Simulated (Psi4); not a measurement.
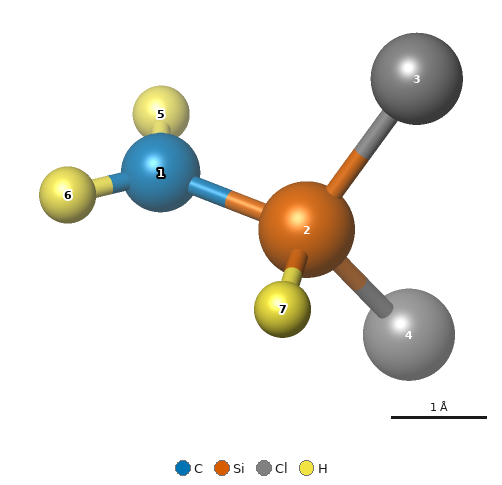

Fig. 1: The structure as given in the input (ball-and-stick view, seen at a tilt; atoms are numbered from 1 in the order of the input). Bond lengths as drawn: Cl–Si 2.05 Å, C–H 1.08 to 1.09 Å, C–Si 1.82 Å and H–Si 1.48 Å.

**Single-point calculation of CH3Cl2Si**

CH3Cl2Si, multiplicity 2, computed with r2SCAN/cc-pVDZ, UKS (Psi4 1.11).

The geometry comes from this level: PBE0-D4/def2-TZVP.

### The input (input.dat)
```
memory 1600 mb

molecule {
  0 2
  C     -0.692700     0.892600     0.197500
  Si     0.466300    -0.499500    -0.003900
  Cl     1.593800    -0.235400    -1.694300
  Cl    -0.574000    -2.252500    -0.209200
  H     -1.447700     1.127200    -0.545500
  H     -0.668800     1.540600     1.067500
  H      1.384500    -0.641000     1.142000
  units angstrom
  symmetry c1
}

set globals {
  basis cc-pVDZ
  reference uks
  puream true
  scf_type df
  dft_radial_points 99
  dft_spherical_points 590
  df_basis_scf cc-pvtz-jkfit
  maxiter 100
}

E = energy("r2scan")
print_variables()
```

Command:
```bash
psi4 -i input.dat -o output.dat -n 1
```

### Log
```
Psi4 1.11 release

   => Loading Basis Set <=

    Name: CC-PVDZ
    Role: ORBITAL
    Keyword: BASIS

         ---------------------------------------------------------
                                   SCF
                              UKS Reference
                        1 Threads,   1525 MiB Core
         ---------------------------------------------------------

  ==> Geometry <==

    Molecular point group: c1
    Full point group: C1

    Geometry (in Angstrom), charge = 0, multiplicity = 2:

       Center              X                  Y                   Z               Mass
    ------------   -----------------  -----------------  -----------------  -----------------
         C           -1.043837007160     1.673732480111     0.752009916149    12.000000000000
         SI           0.115162992840     0.281632480111     0.550609916149    27.976926534650
         CL           1.242662992840     0.545732480111    -1.139790083851    34.968852682000
         CL          -0.925137007160    -1.471367519889     0.345309916149    34.968852682000
         H           -1.798837007160     1.908332480111     0.009009916149     1.007825032230
         H           -1.019937007160     2.321732480111     1.622009916149     1.007825032230
         H            1.033362992840     0.140132480111     1.696509916149     1.007825032230

  Running in c1 symmetry.

  Rotational constants: A =      0.14999  B =      0.08187  C =      0.05809 [cm^-1]
  Rotational constants: A =   4496.68130  B =   2454.46534  C =   1741.35205 [MHz]
  Nuclear repulsion =  261.789143782980091

  Charge       = 0
  Multiplicity = 2
  Electrons    = 57
  Nalpha       = 29
  Nbeta        = 28

  ==> Algorithm <==

  SCF Algorithm Type is DF.
  DIIS enabled.
  MOM disabled.
  Fractional occupation disabled.
  Guess Type is SAD.
  Energy threshold   = 1.00e-06
  Density threshold  = 1.00e-06
  Integral threshold = 1.00e-12

  ==> Primary Basis <==

  Basis Set: CC-PVDZ
    Blend: CC-PVDZ
    Number of shells: 39
    Number of basis functions: 83
    Number of Cartesian functions: 87
    Spherical Harmonics?: true
    Max angular momentum: 2

  ==> DFT Potential <==

   => LibXC <=

    Version 7.1.2

   => Composite Functional: R2SCAN <=

    r2SCAN Meta-GGA XC Functional  (0.1021/acs.jpclett.0c02405)

    Deriv               =              1
    GGA                 =           TRUE
    Meta                =           TRUE

    Exchange Hybrid     =          FALSE
    MP2 Hybrid          =          FALSE

   => Exchange Functionals <=

    1.0000   XC_MGGA_X_R2SCAN

   => Correlation Functionals <=

    1.0000   XC_MGGA_C_R2SCAN

   => LibXC Density Thresholds  <==

    XC_MGGA_C_R2SCAN:  1.00E-15
    XC_MGGA_X_R2SCAN:  1.00E-11

   => Molecular Quadrature <=

    Radial Scheme          =       TREUTLER
    Pruning Scheme         =           NONE
    Nuclear Scheme         =       TREUTLER

    Blocking Scheme        =         OCTREE
    BS radius alpha        =              1
    Pruning alpha          =              1
    Radial Points          =             99
    Spherical Points       =            590
    Total Points           =         383949
    Total Blocks           =           2800
    Max Points             =            256
    Max Functions          =             83
    Weights Tolerance      =       1.00E-15

   => Loading Basis Set <=

    Name: CC-PVTZ-JKFIT
    Role: JKFIT
    Keyword: DF_BASIS_SCF

  ==> Integral Setup <==

  DFHelper Memory: AOs need 0.031 GiB; user supplied 0.031 GiB.
  SCF_SUBTYPE=INCORE selected. In-core MEM_DF algorithm will be used.
  Using in-core AOs.

  ==> MemDFJK: Density-Fitted J/K Matrices <==

    J tasked:                   Yes
    K tasked:                    No
    wK tasked:                   No
    Memory [MiB]:                31
    Algorithm:                 Core
    Schwarz Cutoff:           1E-12
    Mask sparsity (%):       0.0000
    Fitting Condition:        1E-10

   => Auxiliary Basis Set <=

  Basis Set: CC-PVTZ-JKFIT
    Blend: CC-PVTZ-JKFIT
    Number of shells: 166
    Number of basis functions: 532
    Number of Cartesian functions: 636
    Spherical Harmonics?: true
    Max angular momentum: 4

  Cached 50.0% of DFT collocation blocks in 1.013 [GiB].

  Minimum eigenvalue in the overlap matrix is 8.4925620606E-03.
  Reciprocal condition number of the overlap matrix is 1.9451720581E-03.
    Using symmetric orthogonalization.

  ==> Pre-Iterations <==

  SCF Guess: Superposition of Atomic Densities via on-the-fly atomic UHF (no occupation information).

   -------------------------
    Irrep   Nso     Nmo
   -------------------------
     A         83      83
   -------------------------
    Total      83      83
   -------------------------

  ==> Iterations <==

                           Total Energy        Delta E     RMS |[F,P]|

   @DF-UKS iter SAD: -1249.50376338686442   -1.24950e+03   0.00000e+00
   @DF-UKS iter   1: -1249.43320313146955    7.05603e-02   8.27338e-03 ADIIS/DIIS
   @DF-UKS iter   2: -1249.00544840971861    4.27755e-01   1.16625e-02 ADIIS/DIIS
   @DF-UKS iter   3: -1249.74063356087436   -7.35185e-01   1.00621e-03 ADIIS/DIIS
   @DF-UKS iter   4: -1249.74446837247137   -3.83481e-03   5.21646e-04 ADIIS/DIIS
   @DF-UKS iter   5: -1249.74566690725919   -1.19853e-03   9.86116e-05 DIIS
   @DF-UKS iter   6: -1249.74571912189685   -5.22146e-05   3.87666e-05 DIIS
   @DF-UKS iter   7: -1249.74572716276793   -8.04087e-06   1.99779e-05 DIIS
   @DF-UKS iter   8: -1249.74572899990835   -1.83714e-06   7.34408e-06 DIIS
   @DF-UKS iter   9: -1249.74572927234180   -2.72433e-07   2.82886e-06 DIIS
   @DF-UKS iter  10: -1249.74572931016201   -3.78202e-08   5.55206e-07 DIIS
  Energy and wave function converged.

  ==> Post-Iterations <==

   Electrons on quadrature grid:
      Nalpha   =   29.0000007478 ; deviation = 7.478e-07
      Nbeta    =   28.0000003285 ; deviation = 3.285e-07
      Ntotal   =   57.0000010763 ; deviation = 1.076e-06

   @Spin Contamination Metric:   5.529479747E-03
   @S^2 Expected:                7.500000000E-01
   @S^2 Observed:                7.555294797E-01
   @S   Expected:                5.000000000E-01
   @S   Observed:                5.000000000E-01

    Orbital Energies [Eh]
    ---------------------

    Alpha Occupied:

       1A   -101.205879     2A   -101.205861     3A    -65.920375
       4A    -10.084744     5A     -9.371414     6A     -9.371370
       7A     -7.114179     8A     -7.114161     9A     -7.107950
      10A     -7.107925    11A     -7.107646    12A     -7.107619
      13A     -5.281719    14A     -3.626112    15A     -3.624040
      16A     -3.620932    17A     -0.813363    18A     -0.786721
      19A     -0.683818    20A     -0.502638    21A     -0.425139
      22A     -0.391608    23A     -0.381135    24A     -0.369730
      25A     -0.316507    26A     -0.312784    27A     -0.299670
      28A     -0.294262    29A     -0.245976

    Alpha Virtual:

      30A      0.001204    31A      0.028514    32A      0.044007
      33A      0.052955    34A      0.116371    35A      0.139699
      36A      0.239894    37A      0.240584    38A      0.271117
      39A      0.282215    40A      0.306683    41A      0.322555
      42A      0.374858    43A      0.406090    44A      0.428665
      45A      0.475422    46A      0.500704    47A      0.539760
      48A      0.585462    49A      0.595441    50A      0.607847
      51A      0.634968    52A      0.637702    53A      0.666762
      54A      0.676144    55A      0.678229    56A      0.698246
      57A      0.720747    58A      0.742817    59A      0.767198
      60A      0.774228    61A      0.798301    62A      0.827326
      63A      0.846771    64A      0.866902    65A      0.917094
      66A      0.941605    67A      0.978588    68A      0.983800
      69A      1.257492    70A      1.287686    71A      1.321390
      72A      1.443276    73A      1.484752    74A      1.509043
      75A      1.514849    76A      1.644562    77A      1.738278
      78A      1.833051    79A      1.845287    80A      1.962890
      81A      2.143916    82A      2.496290    83A      2.505684

    Beta Occupied:

       1A   -101.205572     2A   -101.205539     3A    -65.920539
       4A    -10.068899     5A     -9.371237     6A     -9.371187
       7A     -7.113762     8A     -7.113714     9A     -7.107574
      10A     -7.107538    11A     -7.107393    12A     -7.107352
      13A     -5.281836    14A     -3.626122    15A     -3.624230
      16A     -3.621300    17A     -0.811571    18A     -0.785157
      19A     -0.638667    20A     -0.498709    21A     -0.417485
      22A     -0.387897    23A     -0.374754    24A     -0.366716
      25A     -0.313897    26A     -0.309507    27A     -0.297556
      28A     -0.290333

    Beta Virtual:

      29A     -0.129112    30A      0.001759    31A      0.048074
      32A      0.051810    33A      0.060246    34A      0.123180
      35A      0.146328    36A      0.241705    37A      0.241914
      38A      0.276189    39A      0.282764    40A      0.319034
      41A      0.332053    42A      0.379634    43A      0.413313
      44A      0.429382    45A      0.507199    46A      0.532660
      47A      0.545856    48A      0.591949    49A      0.612044
      50A      0.616854    51A      0.639011    52A      0.649930
      53A      0.669481    54A      0.681785    55A      0.683136
      56A      0.700226    57A      0.729091    58A      0.752471
      59A      0.769589    60A      0.785559    61A      0.804255
      62A      0.839063    63A      0.849856    64A      0.878905
      65A      0.933060    66A      0.966235    67A      0.983232
      68A      0.999832    69A      1.264846    70A      1.313443
      71A      1.324082    72A      1.457131    73A      1.479819
      74A      1.509545    75A      1.513048    76A      1.692554
      77A      1.755196    78A      1.828962    79A      1.867244
      80A      1.963356    81A      2.134599    82A      2.477936
      83A      2.494046

    Final Occupation by Irrep:
              A
    DOCC [    28 ]
    SOCC [     1 ]
    NA   [    29 ]
    NB   [    28 ]

  @DF-UKS Final Energy: -1249.74572931016201

   => Energetics <=

    Nuclear Repulsion Energy =            261.7891437829800907
    One-Electron Energy =               -2246.4884778662908502
    Two-Electron Energy =                 818.8822068642965633
    DFT Exchange-Correlation Energy =     -83.9286020911475816
    Empirical Dispersion Energy =           0.0000000000000000
    VV10 Nonlocal Energy =                  0.0000000000000000
    Total Energy =                      -1249.7457293101620053

  UHF NO Occupations:
  HONO-2 :   27  A 1.9997524
  HONO-1 :   28  A 1.9978606
  HONO-0 :   29  A 1.0000000
  LUNO+0 :   30  A 0.0021394
  LUNO+1 :   31  A 0.0002476
  LUNO+2 :   32  A 0.0002341
  LUNO+3 :   33  A 0.0001213

Computation Completed

Properties will be evaluated at   0.000000,   0.000000,   0.000000 [a0]

Properties computed using the SCF density matrix

 Multipole Moments:

 ------------------------------------------------------------------------------------
     Multipole            Electronic (a.u.)      Nuclear  (a.u.)        Total (a.u.)
 ------------------------------------------------------------------------------------

 L = 1.  Multiply by 2.5417464519 to convert [e a0] to [Debye]
 Dipole X            :          1.7038050           -1.9619314           -0.2581264
 Dipole Y            :         -4.3262730            4.9504236            0.6241506
 Dipole Z            :         -3.3887723            3.8587550            0.4699827
 Magnitude           :                                                    0.8228469

 ------------------------------------------------------------------------------------

	total time  =         36 seconds =       0.60 minutes

  Variable Map:
  ----------------------------------------------------------------------------
  "CURRENT ENERGY"              =>   -1249.745729310162
  "CURRENT REFERENCE ENERGY"    =>   -1249.745729310162
  "DD SOLVATION ENERGY"         =>       0.000000000000
  "DFT FUNCTIONAL TOTAL ENERGY" =>   -1249.745729310162
  "DFT TOTAL ENERGY"            =>   -1249.745729310162
  "DFT VV10 ENERGY"             =>       0.000000000000
  "DFT XC ENERGY"               =>     -83.928602091148
  "GRID ELECTRONS ALPHA"        =>      29.000000747767
  "GRID ELECTRONS BETA"         =>      28.000000328522
  "GRID ELECTRONS TOTAL"        =>      57.000001076289
  "NUCLEAR REPULSION ENERGY"    =>     261.789143782980
  "ONE-ELECTRON ENERGY"         =>   -2246.488477866291
  "PCM POLARIZATION ENERGY"     =>       0.000000000000
  "PE ENERGY"                   =>       0.000000000000
  "SCF ITERATION ENERGY"        =>   -1249.745729310162
  "SCF ITERATIONS"              =>      10.000000000000
  "SCF TOTAL ENERGY"            =>   -1249.745729310162
  "TWO-ELECTRON ENERGY"         =>     818.882206864297
  "XC GRID RADIAL POINTS"       =>      99.000000000000
  "XC GRID SPHERICAL POINTS"    =>     590.000000000000
  "XC GRID TOTAL POINTS"        =>  383949.000000000000

  Array Variable Map:
  ----------------------------------------------------------------------------
  "CURRENT DIPOLE"              =>      -0.258126397571 ... 0.469982746553 1 by 3
  "SCF DIPOLE"                  =>      -0.258126397571 ... 0.469982746553 1 by 3
  "SCF TOTAL ENERGIES"          =>   -1249.503763386864 ... -1249.745729310162 1 by 11

    Psi4 run time: 0:00:36.95
```

### Key numbers

| quantity | value |
| --- | --- |
| outcome | converged |
| total energy | −1249.745729 hartree |
| basis functions | 83 |
| ⟨S²⟩ | 0.756 |
| dipole moment | 2.09 D |
| hardware | 1 thread of Intel Xeon (Sapphire Rapids), 16 GiB of memory available, shared host |
| wall time | 38 s |
| peak memory | 1.3 GiB |
